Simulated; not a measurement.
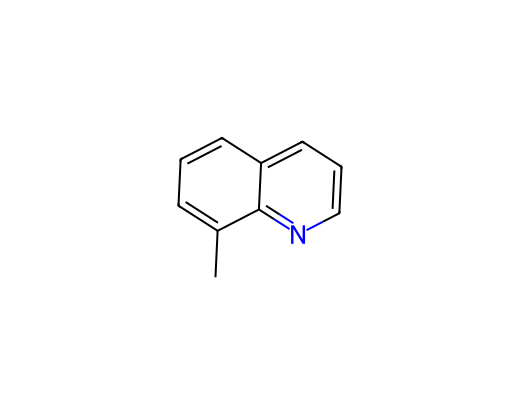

The picture comes from a calculation with the program.

> Transcribe the drawing into SMILES.

Cc1cccc2cccnc12

> What is the molecular formula?

C10H9N.

> An optimisation with PBE-D4/def2-SVP gave a structure of which point group?

Cs.

The run behind this (20 atoms in its input) took 13 s (wall time) on one NVIDIA H100 GPU, with 4 threads of AMD EPYC 7R13. The host and GPU were shared, so the time is rough. The program was a development build.
